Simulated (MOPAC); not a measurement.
Run report: GeHF2, single-point calculation

The run: single-point calculation of GeHF2, multiplicity 2, SMILES [F][GeH][F]. Method and program: PM6, ROHF (MOPAC 23.2.5).

The geometry was optimised with PM6.

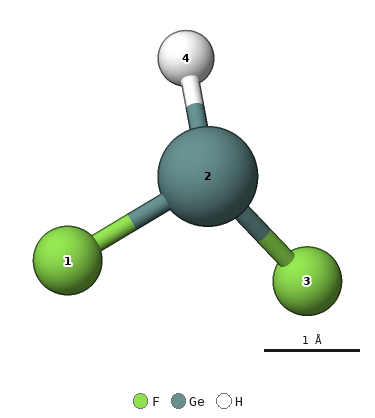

Figure 1. The input geometry (ball-and-stick view, seen at a tilt; atoms are numbered from 1 in the order of the input). Sticks mark near contacts.

Results in brief

| quantity | value |
| --- | --- |
| outcome | converged |
| heat of formation | −105.13 kcal/mol |
| basis functions | 13 |
| dipole moment | 3.78 D |
| hardware | 1 thread of Arm Neoverse N1, 16 GiB of memory available, shared host |
| peak memory | 0.087 GiB |

Remarks

MOPAC's energies along a path are heats of formation.

Input (mol.mop)
```
pm6 doublet open(1,1) rhf 1scf aux(precision=6) threads=1
job F2GeH

F -0.236098 1 -0.065059 1 1.566997 1
Ge 0.472874 1 -0.069644 1 -0.016681 1
F -0.444516 1 -1.245026 1 -0.904105 1
H 0.387173 1 1.281197 1 -0.654484 1
```

Command:
```bash
mopac mol.mop
```

The program's output
```
MOPAC v23.2.5
PM6 CALCULATION RESULTS

 *  PM6        - The PM6 Hamiltonian to be used
 *  DOUBLET    - SPIN STATE DEFINED AS A DOUBLET
 *  RHF        - RESTRICTED HARTREE-FOCK CALCULATION
 *  OPEN(M,N)  - THERE ARE 1 ELECTRONS IN 1 LEVELS
 *  1SCF       - DO 1 SCF AND THEN STOP
 *  THREADS=1  - MULTI-THREADING NOT USED
 *  AUX        - OUTPUT AUXILIARY INFORMATION
pm6 doublet open(1,1) rhf 1scf aux(precision=6) threads=1
 job F2GeH

   ATOM   CHEMICAL          X               Y               Z
  NUMBER   SYMBOL      (ANGSTROMS)     (ANGSTROMS)     (ANGSTROMS)

     1       F         -0.23609800  *  -0.06505900  *   1.56699700  *
     2      Ge          0.47287400  *  -0.06964400  *  -0.01668100  *
     3       F         -0.44451600  *  -1.24502600  *  -0.90410500  *
     4       H          0.38717300  *   1.28119700  *  -0.65448400  *

          CARTESIAN COORDINATES

    NO.       ATOM           X           Y           Z

     1         F         -0.2361     -0.0651      1.5670
     2        Ge          0.4729     -0.0696     -0.0167
     3         F         -0.4445     -1.2450     -0.9041
     4         H          0.3872      1.2812     -0.6545

           Empirical Formula: H F2 Ge  =     4 atoms

      MOLECULAR POINT GROUP   :   Cs

 DOUBLET STATE CALCULATION

      THERE ARE    9 DOUBLY FILLED LEVELS

      RHF CALCULATION, NO. OF DOUBLY OCCUPIED LEVELS = 9

                       NO. OF SINGLY OCCUPIED LEVELS =    1

 -------------------------------------------------------------------------------
 pm6 doublet open(1,1) rhf 1scf aux(precision=6) threads=1
 job F2GeH

     1SCF WAS SPECIFIED, SO BFGS WAS NOT USED
     SCF FIELD WAS ACHIEVED

                              PM6 CALCULATION

          FINAL HEAT OF FORMATION =       -105.12911 KCAL/MOL =    -439.86021 KJ/MOL

          COSMO AREA              =         90.39 SQUARE ANGSTROMS
          COSMO VOLUME            =         76.44 CUBIC ANGSTROMS

          IONIZATION POTENTIAL    =          8.386545 EV          STATE:   1 DOUBLET A'
          HOMO (SOMO) LUMO (EV)   =      -12.947 ( -5.188)  0.637
          NO. OF FILLED LEVELS    =          9
          AND NO. OF OPEN LEVELS  =          1
          MOLECULAR WEIGHT        =        111.5947         POINT GROUP:  Cs

          MOLECULAR DIMENSIONS (Angstroms)

            Atom       Atom       Distance
            F     3    F     1     2.74629
            H     4    F     1     2.29136
            F     3   Ge     2     0.55712

          SCF CALCULATIONS        =          1

          WALL-CLOCK TIME         =      0.016 SECONDS
          COMPUTATION TIME        =      0.011 SECONDS

   ATOM   CHEMICAL          X               Y               Z
  NUMBER   SYMBOL      (ANGSTROMS)     (ANGSTROMS)     (ANGSTROMS)

     1       F         -0.23609800  *  -0.06505900  *   1.56699700  *
     2      Ge          0.47287400  *  -0.06964400  *  -0.01668100  *
     3       F         -0.44451600  *  -1.24502600  *  -0.90410500  *
     4       H          0.38717300  *   1.28119700  *  -0.65448400  *

                             CARTESIAN COORDINATES

   1    F       -0.236098000    -0.065059000     1.566997000
   2   Ge        0.472874000    -0.069644000    -0.016681000
   3    F       -0.444516000    -1.245026000    -0.904105000
   4    H        0.387173000     1.281197000    -0.654484000

           Empirical Formula: H F2 Ge  =     4 atoms

      MOLECULAR POINT GROUP   :   Cs

                  EIGENVALUES
 -38.82736 -38.62558 -18.39169 -15.39019 -15.12341 -15.08401 -14.66567 -13.66548
 -12.94651  -5.18786   0.63708   0.75264   2.31849

              NET ATOMIC CHARGES AND DIPOLE CONTRIBUTIONS

  ATOM NO.   TYPE          CHARGE      No. of ELECS.   s-Pop       p-Pop
    1          F          -0.459316        7.4593     1.96252     5.49679
    2         Ge           0.907953        3.0920     1.34713     1.74492
    3          F          -0.459313        7.4593     1.96252     5.49679
    4          H           0.010675        0.9893     0.98932
 DIPOLE           X         Y         Z       TOTAL
 POINT-CHG.     3.584     2.652    -1.569     4.726
 HYBRID        -1.220    -0.071     0.137     1.229
 SUM            2.364     2.581    -1.432     3.781

          ATOMIC ORBITAL ELECTRON POPULATIONS

     Atom    s        px        py        pz
    1  F   1.96252   1.89076   1.97474   1.63129
    2 Ge   1.34713   0.61275   0.66479   0.46738
    3  F   1.96252   1.84314   1.79971   1.85394
    4  H   0.98932

 *                    *
 * JOB ENDED NORMALLY *
 *                    *

 TOTAL JOB TIME:             0.03 SECONDS

 == MOPAC DONE ==
```
